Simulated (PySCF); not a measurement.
Run report: NF₃ (charge +1), geometry relaxation

- system: NF₃, charge +1, multiplicity 2
- method: B3LYP/6-31G*, UKS (PySCF 2.14.0)

The atoms were displaced at random from an optimised geometry. The geometry is that of the parent species in another charge or spin state. Figures and captions count atoms from 1; the log counts them from 0 in places.

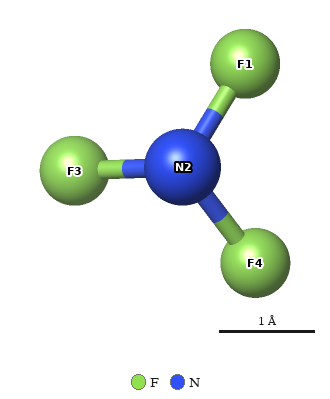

Figure 1. The starting structure (ball-and-stick view, seen on its broad side; atoms are numbered from 1 in the order of the input).

## Input file (job.py)
```python
import numpy
from pyscf import gto, dft, symm
from pyscf.hessian import thermo
from pyscf.geomopt.geometric_solver import kernel as optimise

mol = gto.Mole()
mol.atom = 'start.xyz'
mol.charge = 1
mol.spin = 1
mol.max_memory = 1860
mol.basis = '6-31g*'
mol.verbose = 3
mol.build()

myscf = dft.UKS(mol)
myscf.xc = 'b3lyp'
myscf.conv_tol = 1e-10
myscf.grids.level = 4
myscf = myscf.newton()
converged, mol_eq = optimise(myscf, maxsteps=80)
print('converged:', converged)
print(mol_eq.tostring())

myscf.reset(mol_eq)
mol = mol_eq
myscf.kernel()
etot = myscf.e_tot
print('Final energy', etot)
hess = myscf.Hessian().kernel()
modes = thermo.harmonic_analysis(mol, hess)
print('frequencies (1/cm)', numpy.round(modes['freq_wavenumber'], 1))
symm.geom.TOLERANCE = 1e-3  # for the symmetry number
th = thermo.thermo(myscf, modes['freq_au'], 298.15, 101325)
thermo.dump_thermo(mol, th)
```

## File start.xyz
```
4
F3N
F      0.614258     0.023255     1.060804
N      0.347217    -0.069093    -0.260015
F     -0.657773    -0.975164    -0.338038
F     -0.314247     1.135506    -0.463232
```

Command:
```bash
OMP_NUM_THREADS=1 python job.py
```

## What the program printed
```
#|     Arguments passed to driver run_optimizer():      |#
customengine              <pyscf.geomopt.geometric_solver.PySCFEngine object>
maxiter                   80
----------------------------------------------------------
Custom engine selected.
Bonds will be generated from interatomic distances less than 1.20 times sum of covalent radii
12 internal coordinates being used (instead of 12 Cartesians)
Internal coordinate system (atoms numbered from 1):
Distance 1-2
Distance 2-3
Distance 2-4
Angle 1-2-3
Angle 1-2-4
Angle 3-2-4
Translation-X 1-4
Translation-Y 1-4
Translation-Z 1-4
Rotation-A 1-4
Rotation-B 1-4
Rotation-C 1-4
<class 'geometric.internal.Distance'> : 3
<class 'geometric.internal.Angle'> : 3
<class 'geometric.internal.TranslationX'> : 1
<class 'geometric.internal.TranslationY'> : 1
<class 'geometric.internal.TranslationZ'> : 1
<class 'geometric.internal.RotationA'> : 1
<class 'geometric.internal.RotationB'> : 1
<class 'geometric.internal.RotationC'> : 1
> ===== Optimization Info: ====
> Job type: Energy minimization
> Maximum number of optimization cycles: 80
> Initial / maximum trust radius (Angstrom): 0.100 / 0.300
> Convergence Criteria:
> Will converge when all 5 criteria are reached:
>  |Delta-E| < 1.00e-06
>  RMS-Grad  < 3.00e-04
>  Max-Grad  < 4.50e-04
>  RMS-Disp  < 1.20e-03
>  Max-Disp  < 1.80e-03
> === End Optimization Info ===

Geometry optimization cycle 1
Cartesian coordinates (Angstrom)
 Atom        New coordinates             dX        dY        dZ
   F   0.614258   0.023255   1.060804    0.000000  0.000000  0.000000
   N   0.347217  -0.069093  -0.260015    0.000000  0.000000  0.000000
   F  -0.657773  -0.975164  -0.338038    0.000000  0.000000  0.000000
   F  -0.314247   1.135506  -0.463232    0.000000  0.000000  0.000000

WARN: Mole.unit (angstrom) is changed to Bohr

WARN: HOMO -0.304157684389217 >= LUMO -0.304157684389216

converged SCF energy = -353.588210713861  <S^2> = 0.75722809  2S+1 = 2.0072151
--------------- SecondOrderUKS_Scanner gradients ---------------
         x                y                z
0 F    -0.0317666070     0.0162993442     0.0298671513
1 N     0.1110987540    -0.0405205595    -0.0779306673
2 F    -0.0411066280     0.0002109294     0.0208604960
3 F    -0.0382252882     0.0240112245     0.0271978298
----------------------------------------------
cycle 1: E = -353.588210714  dE = -353.588  norm(grad) = 0.164704
Step    0 : Gradient = 8.235e-02/1.416e-01 (rms/max) Energy = -353.5882107139
Hessian Eigenvalues: 5.00000e-02 5.00000e-02 5.00000e-02 ... 4.74573e-01 5.38923e-01 5.48718e-01

Geometry optimization cycle 2
Cartesian coordinates (Angstrom)
 Atom        New coordinates             dX        dY        dZ
   F   0.687035  -0.004860   1.081472    0.072777 -0.028115  0.020668
   N   0.233372  -0.032008  -0.173689   -0.113845  0.037085  0.086326
   F  -0.638271  -1.023542  -0.378608    0.019502 -0.048378 -0.040570
   F  -0.292682   1.174907  -0.529621    0.021565  0.039401 -0.066389
converged SCF energy = -353.615661025326  <S^2> = 0.75470899  2S+1 = 2.0047035
--------------- SecondOrderUKS_Scanner gradients ---------------
         x                y                z
0 F     0.0085316840     0.0030591334     0.0345415177
1 N     0.0388179803    -0.0200258209    -0.0219651020
2 F    -0.0263708609    -0.0248509931    -0.0037685033
3 F    -0.0209810478     0.0418168203    -0.0088053984
----------------------------------------------
cycle 2: E = -353.615661025  dE = -0.0274503  norm(grad) = 0.0852008
Step    1 : Displace = 9.886e-02/1.476e-01 (rms/max) Trust = 1.000e-01 (=) Grad = 4.260e-02/4.889e-02 (rms/max) E (change) = -353.6156610253 (-2.745e-02) Quality = 0.851
Hessian Eigenvalues: 5.00000e-02 5.00000e-02 5.00000e-02 ... 5.04802e-01 5.43228e-01 6.53743e-01

Geometry optimization cycle 3
Cartesian coordinates (Angstrom)
 Atom        New coordinates             dX        dY        dZ
   F   0.694220  -0.011754   1.046493    0.007185 -0.006894 -0.034979
   N   0.165177  -0.007537  -0.126681   -0.068195  0.024471  0.047007
   F  -0.604450  -1.004173  -0.385567    0.033821  0.019369 -0.006959
   F  -0.265366   1.138017  -0.534874    0.027315 -0.036891 -0.005253
converged SCF energy = -353.621473851619  <S^2> = 0.7529526  2S+1 = 2.0029504
--------------- SecondOrderUKS_Scanner gradients ---------------
         x                y                z
0 F     0.0031435622    -0.0013540065    -0.0080149399
1 N    -0.0170278264     0.0010615299     0.0140593080
2 F     0.0083815490     0.0036117845    -0.0026791231
3 F     0.0054981462    -0.0033167925    -0.0033662457
----------------------------------------------
cycle 3: E = -353.621473852  dE = -0.00581283  norm(grad) = 0.0266032
Step    2 : Displace = 5.586e-02/8.642e-02 (rms/max) Trust = 1.414e-01 (+) Grad = 1.330e-02/2.211e-02 (rms/max) E (change) = -353.6214738516 (-5.813e-03) Quality = 0.750
Hessian Eigenvalues: 5.00000e-02 5.00000e-02 5.00000e-02 ... 5.28261e-01 5.43944e-01 6.21335e-01

Geometry optimization cycle 4
Cartesian coordinates (Angstrom)
 Atom        New coordinates             dX        dY        dZ
   F   0.677760  -0.009961   1.050420   -0.016460  0.001793  0.003927
   N   0.201678  -0.014615  -0.154070    0.036502 -0.007078 -0.027389
   F  -0.613768  -0.996095  -0.372904   -0.009318  0.008078  0.012663
   F  -0.275965   1.135133  -0.523989   -0.010599 -0.002883  0.010885
converged SCF energy = -353.622429665509  <S^2> = 0.75323578  2S+1 = 2.0032332
--------------- SecondOrderUKS_Scanner gradients ---------------
         x                y                z
0 F    -0.0020012371    -0.0004730075    -0.0001460705
1 N     0.0044481976    -0.0024639295    -0.0017346355
2 F    -0.0002777672     0.0018689818     0.0016676112
3 F    -0.0021881515     0.0010665426     0.0002334138
----------------------------------------------
cycle 4: E = -353.622429666  dE = -0.000955814  norm(grad) = 0.00674148
Step    3 : Displace = 2.726e-02/4.617e-02 (rms/max) Trust = 1.414e-01 (=) Grad = 3.371e-03/5.373e-03 (rms/max) E (change) = -353.6224296655 (-9.558e-04) Quality = 0.730
Hessian Eigenvalues: 4.99999e-02 5.00000e-02 5.00000e-02 ... 5.10947e-01 5.45254e-01 7.52763e-01

Geometry optimization cycle 5
Cartesian coordinates (Angstrom)
 Atom        New coordinates             dX        dY        dZ
   F   0.681793  -0.007230   1.050525    0.004033  0.002731  0.000105
   N   0.194942  -0.013930  -0.150109   -0.006736  0.000685  0.003961
   F  -0.613733  -1.000536  -0.377273    0.000035 -0.004441 -0.004370
   F  -0.272626   1.136205  -0.524401    0.003339  0.001071 -0.000412
converged SCF energy = -353.622498861998  <S^2> = 0.75319821  2S+1 = 2.0031957
--------------- SecondOrderUKS_Scanner gradients ---------------
         x                y                z
0 F    -0.0000492869     0.0002829552     0.0001128765
1 N     0.0006135261    -0.0009650593    -0.0000101327
2 F    -0.0002495128    -0.0001085296    -0.0000790777
3 F    -0.0003347172     0.0007898905    -0.0000031235
----------------------------------------------
cycle 5: E = -353.622498862  dE = -6.91965e-05  norm(grad) = 0.00148975
Step    4 : Displace = 5.834e-03/8.085e-03 (rms/max) Trust = 1.414e-01 (=) Grad = 7.449e-04/1.144e-03 (rms/max) E (change) = -353.6224988620 (-6.920e-05) Quality = 1.060
Hessian Eigenvalues: 4.99882e-02 5.00000e-02 5.00000e-02 ... 5.11054e-01 5.46011e-01 7.24740e-01

Geometry optimization cycle 6
Cartesian coordinates (Angstrom)
 Atom        New coordinates             dX        dY        dZ
   F   0.682144  -0.007878   1.050188    0.000351 -0.000648 -0.000336
   N   0.194424  -0.013066  -0.149875   -0.000518  0.000864  0.000235
   F  -0.612968  -1.000186  -0.377225    0.000766  0.000350  0.000049
   F  -0.272323   1.135672  -0.525272    0.000303 -0.000533 -0.000872
converged SCF energy = -353.622500536489  <S^2> = 0.75318391  2S+1 = 2.0031814
--------------- SecondOrderUKS_Scanner gradients ---------------
         x                y                z
0 F    -0.0000554223    -0.0000327359    -0.0001650288
1 N    -0.0001187532    -0.0000305340     0.0001506716
2 F     0.0001271005     0.0001598409     0.0000333636
3 F     0.0000268631    -0.0000977416     0.0000016191
----------------------------------------------
cycle 6: E = -353.622500536  dE = -1.67449e-06  norm(grad) = 0.000349584
Step    5 : Displace = 8.836e-04/1.234e-03 (rms/max) Trust = 2.000e-01 (+) Grad = 1.748e-04/2.069e-04 (rms/max) E (change) = -353.6225005365 (-1.674e-06) Quality = 0.826
Hessian Eigenvalues: 4.95201e-02 5.00000e-02 5.00000e-02 ... 5.44962e-01 5.54890e-01 7.18915e-01

Geometry optimization cycle 7
Cartesian coordinates (Angstrom)
 Atom        New coordinates             dX        dY        dZ
   F   0.682342  -0.007706   1.050104    0.000199  0.000172 -0.000085
   N   0.194701  -0.013090  -0.150169    0.000277 -0.000025 -0.000294
   F  -0.612836  -1.000368  -0.377418    0.000132 -0.000183 -0.000193
   F  -0.272172   1.135750  -0.525475    0.000151  0.000078 -0.000202
converged SCF energy = -353.622500636626  <S^2> = 0.75318714  2S+1 = 2.0031846
--------------- SecondOrderUKS_Scanner gradients ---------------
         x                y                z
0 F    -0.0000058420    -0.0000052102    -0.0000154187
1 N    -0.0000144032    -0.0000313376     0.0000372666
2 F     0.0000092131     0.0000150557     0.0000041191
3 F    -0.0000091722     0.0000203390    -0.0000053376
----------------------------------------------
cycle 7: E = -353.622500637  dE = -1.00136e-07  norm(grad) = 6.10911e-05
```

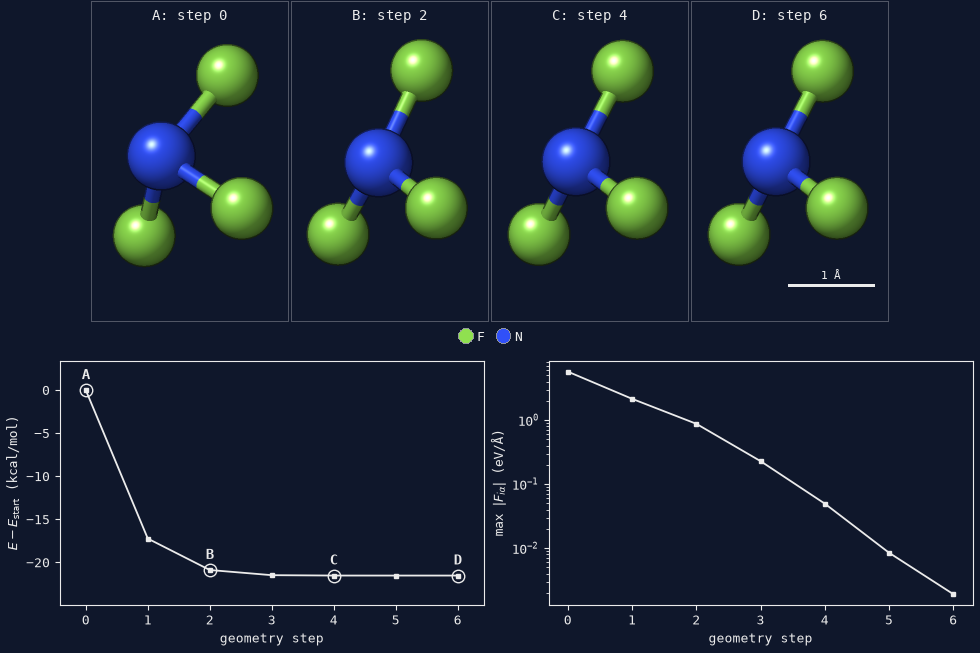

Figure 2. Frames of the relaxation (ball-and-stick view, seen at a tilt) above the curves, on which the letters mark them (steps are counted from 0).

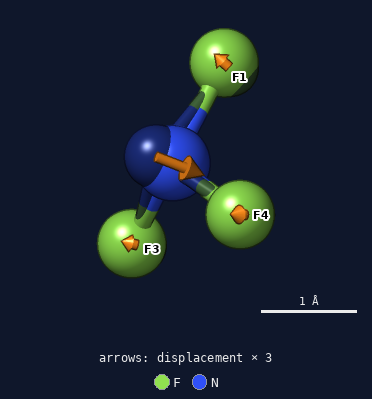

Figure 3. Start (faint) and end (solid) with the displacements as orange arrows, magnified 3 times (ball-and-stick view, seen at a tilt). The two geometries are laid on each other by the best rigid fit. N2 moves most after the best rigid fit: 0.20 Å. By element the largest moves are N 0.20 Å, F 0.08 Å. Distances before and after: N2–F4 1.389 → 1.296 Å, N2–F3 1.355 → 1.296 Å, F1–N2 1.351 → 1.296 Å. Among the angles that change: F1–N2–F4 100.2° → 113.6°, F3–N2–F4 102.6° → 113.6°, F1–N2–F3 104.4° → 113.6°. The energy falls by 21.5 kcal/mol in 6 geometry steps. Largest force component: 5.7 eV/Å at the start, 0.0019 eV/Å at the end. (Atoms are counted from 1 in the order of the input.)

```
Step    6 : Displace = 1.455e-04/1.887e-04 (rms/max) Trust = 2.828e-01 (+) Grad = 3.055e-05/5.078e-05 (rms/max) E (change) = -353.6225006366 (-1.001e-07) Quality = 1.039
Hessian Eigenvalues: 4.95201e-02 5.00000e-02 5.00000e-02 ... 5.44962e-01 5.54890e-01 7.18915e-01
Converged! =D

converged: True
F           0.68234237       -0.00770569        1.05010373
N           0.19470089       -0.01309025       -0.15016899
F          -0.61283595       -1.00036819       -0.37741750
F          -0.27217201        1.13575037       -0.52547471

WARN: HOMO -0.218435400815654 >= LUMO -0.218435400815654

converged SCF energy = -353.622500636624  <S^2> = 0.7531872  2S+1 = 2.0031847
Final energy -353.6225006366244
frequencies (1/cm) [ 512.6  512.7  650.9  991.7 1259.3 1259.5]
temperature 298.1500 [K]
pressure 101325.00 [Pa]
Rotational constants [GHz] 11.00871 11.00772 5.65873
Symmetry number 1
Zero-point energy (ZPE) 0.01182 [Eh]   31022.981 [J/mol]
                           tot       elec      trans        rot        vib
Entropy [J/mol/K]       274.158      5.763    161.909     99.013      7.472
Cv [J/mol/K]             42.076      0.000     12.472     12.472     17.133
Cp [J/mol/K]             50.390      0.000     20.786     12.472     17.133
Internal energy [J/mol]                      3718.434   3718.434  32672.584
Internal energy [Eh]   -353.60722  -353.62250
Enthalpy [J/mol]                             6197.391   3718.434  32672.584
Enthalpy [Eh]          -353.60628
Gibbs free energy [J/mol]                  -42075.787 -25802.428  30444.834
Gibbs free energy [Eh] -353.63741
```

## Trajectory as extended XYZ (Å, eV, eV/Å), 7 frames, from step=0 to step=6
```
4
Properties=species:S:1:pos:R:3:forces:R:3 step=0 energy=-9621.62537
F     0.6143    0.0233    1.0608    1.6335  -0.8381  -1.5358
N     0.3472   -0.0691   -0.2600   -5.7129   2.0837   4.0074
F    -0.6578   -0.9752   -0.3380    2.1138  -0.0108  -1.0727
F    -0.3142    1.1355   -0.4632    1.9656  -1.2347  -1.3986
4
Properties=species:S:1:pos:R:3:forces:R:3 step=1 energy=-9622.37233
F     0.6870   -0.0049    1.0815   -0.4387  -0.1573  -1.7762
N     0.2334   -0.0320   -0.1737   -1.9961   1.0298   1.1295
F    -0.6383   -1.0235   -0.3786    1.3560   1.2779   0.1938
F    -0.2927    1.1749   -0.5296    1.0789  -2.1503   0.4528
4
Properties=species:S:1:pos:R:3:forces:R:3 step=2 energy=-9622.53051
F     0.6942   -0.0118    1.0465   -0.1616   0.0696   0.4121
N     0.1652   -0.0075   -0.1267    0.8756  -0.0546  -0.7230
F    -0.6045   -1.0042   -0.3856   -0.4310  -0.1857   0.1378
F    -0.2654    1.1380   -0.5349   -0.2827   0.1706   0.1731
4
Properties=species:S:1:pos:R:3:forces:R:3 step=3 energy=-9622.55652
F     0.6778   -0.0100    1.0504    0.1029   0.0243   0.0075
N     0.2017   -0.0146   -0.1541   -0.2287   0.1267   0.0892
F    -0.6138   -0.9961   -0.3729    0.0143  -0.0961  -0.0858
F    -0.2760    1.1351   -0.5240    0.1125  -0.0548  -0.0120
4
Properties=species:S:1:pos:R:3:forces:R:3 step=4 energy=-9622.55840
F     0.6818   -0.0072    1.0505    0.0025  -0.0146  -0.0058
N     0.1949   -0.0139   -0.1501   -0.0315   0.0496   0.0005
F    -0.6137   -1.0005   -0.3773    0.0128   0.0056   0.0041
F    -0.2726    1.1362   -0.5244    0.0172  -0.0406   0.0002
4
Properties=species:S:1:pos:R:3:forces:R:3 step=5 energy=-9622.55845
F     0.6821   -0.0079    1.0502    0.0029   0.0017   0.0085
N     0.1944   -0.0131   -0.1499    0.0061   0.0016  -0.0077
F    -0.6130   -1.0002   -0.3772   -0.0065  -0.0082  -0.0017
F    -0.2723    1.1357   -0.5253   -0.0014   0.0050  -0.0001
4
Properties=species:S:1:pos:R:3:forces:R:3 step=6 energy=-9622.55845
F     0.6823   -0.0077    1.0501    0.0003   0.0003   0.0008
N     0.1947   -0.0131   -0.1502    0.0007   0.0016  -0.0019
F    -0.6128   -1.0004   -0.3774   -0.0005  -0.0008  -0.0002
F    -0.2722    1.1358   -0.5255    0.0005  -0.0010   0.0003
```

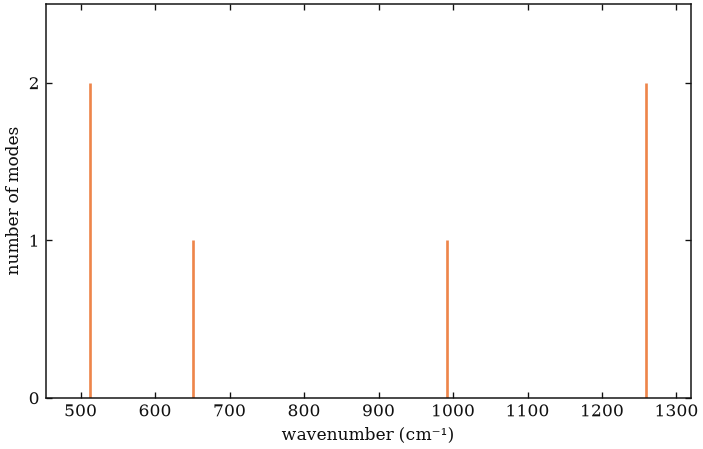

Figure 4. Harmonic vibrational wavenumbers from the force constants; neighbouring modes closer than 3 cm⁻¹ are counted in one stick. 6 modes from 513 to 1259 cm⁻¹, none imaginary.

## Key numbers

| quantity | value |
| --- | --- |
| outcome | converged |
| total energy | −353.622501 hartree |
| basis functions | 56 |
| ⟨S²⟩ | 0.753 |
| zero-point energy | 0.011816 hartree |
| wavenumbers, lowest and highest | 513 and 1259 cm⁻¹ |
| hardware | 1 thread of Arm Neoverse V1, 24 GiB of memory available, shared host |
| wall time | 4.2 min |
| peak memory | 0.97 GiB |

## Remarks

The record of the run, not the program, notes: dipole of an ion depends on the origin; symmetry number missed.
